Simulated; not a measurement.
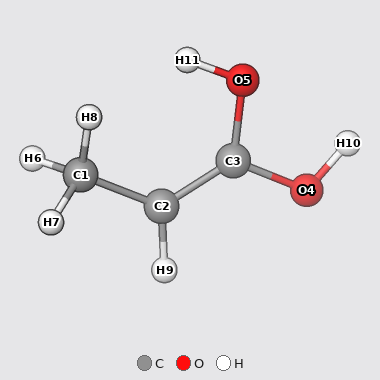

The system is C₃H₆O₂, SMILES CC=C(O)O; the picture shows the reference structure. 
- First axis: dihedral C2–C3–O5–H11. Second axis: dihedral C1–C2–C3–O4.
- Nothing is relaxed (all other coordinates rigid).
- Grid: 12 × 12 points.
- Points are written as (first, second).
- Energies: eV, counted from the relaxed molecule at the same level.
- Energies and slopes of some neighbouring points disagree (a jump in structure or state, or too coarse a mesh). The dihedral twists a double bond; near 90° a spin-restricted reference is unreliable.
- All numbers below come from RKS SPW92 (LDA)/def2-TZVP.

Its coordinates:

```tsv
atom	x (Å)	y (Å)	z (Å)
C	-0.9663	-0.5114	1.0213
C	0.3385	0.0904	0.6652
C	0.7108	0.3657	-0.5861
O	1.8791	0.9394	-0.9001
O	-0.0179	0.1271	-1.6989
H	-0.8902	-1.5726	1.3245
H	-1.4486	0.0220	1.8588
H	-1.7011	-0.4728	0.1927
H	1.0579	0.3281	1.4520
H	1.9441	0.9578	-1.8745
H	-0.8411	-0.3306	-1.4343
```

Range: dihedral C2–C3–O5–H11 from −180 to 150°; dihedral C1–C2–C3–O4 from −180 to 150°.

What landscape does the calculation give?

The lowest grid point is at (0°, −180°), 0.0017 eV from the relaxed molecule at the same level. Some other grid points that lie below all their computed neighbours, which need not make them true minima: (0°, 0°) (0.010 eV higher). The highest grid point, (−90°, −90°), lies 3.39 eV above the lowest.

```
dihedral C1–C2–C3–O4 ↓, dihedral C2–C3–O5–H11 →  −180  −150  −120   −90   −60   −30     0    30    60    90   120   150
                                            150  0.82  0.87  0.80  0.67  0.49  0.36  0.35  0.45  0.57  0.59  0.55  0.64
                                            120  1.88  2.04  2.05  1.88  1.60  1.39  1.38  1.55  1.72  1.72  1.62  1.66
                                             90  3.13  3.16  3.28  3.38  3.10  2.68  2.51  2.73  3.16  3.33  3.19  3.08
                                             60  1.94  1.76  1.73  1.81  1.77  1.57  1.41  1.44  1.66  1.93  2.10  2.08
                                             30  0.86  0.71  0.62  0.64  0.61  0.50  0.39  0.40  0.52  0.68  0.80  0.88
                                              0  0.46  0.38  0.28  0.21  0.13  0.05  0.01  0.06  0.14  0.20  0.25  0.35
                                            −30  0.83  0.87  0.79  0.65  0.47  0.35  0.35  0.47  0.57  0.58  0.54  0.63
                                            −60  1.89  2.05  2.06  1.88  1.59  1.37  1.35  1.53  1.72  1.73  1.63  1.67
                                            −90  3.14  3.16  3.28  3.39  3.11  2.69  2.50  2.70  3.14  3.33  3.20  3.09
                                           −120  1.94  1.76  1.72  1.80  1.78  1.59  1.43  1.46  1.66  1.92  2.07  2.07
                                           −150  0.87  0.72  0.63  0.64  0.61  0.50  0.40  0.43  0.54  0.69  0.79  0.87
                                           −180  0.46  0.40  0.30  0.23  0.14  0.04  0.00  0.06  0.16  0.22  0.26  0.35
```

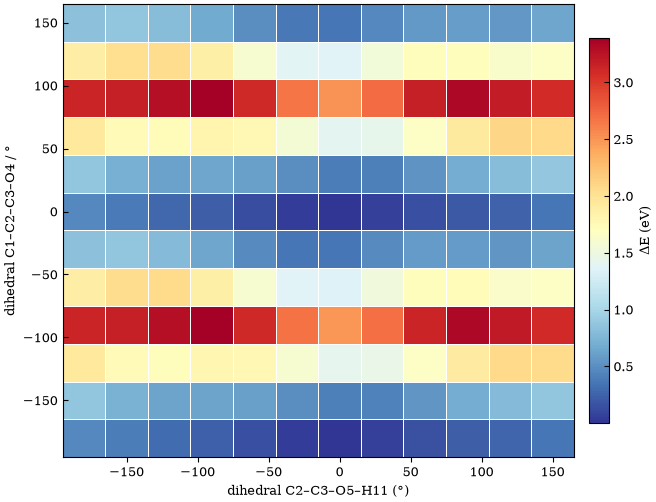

In the figure: one coloured cell a grid point.

Each point was launched as `dft run input.yaml --threads 1 --pin off --max-ram 2560MiB --backend cpu --events-out ev --progress --plain --runs-dir out`. Time for the 144 points that were run: 12 min on 1 thread of Arm Neoverse V1, on a shared host.
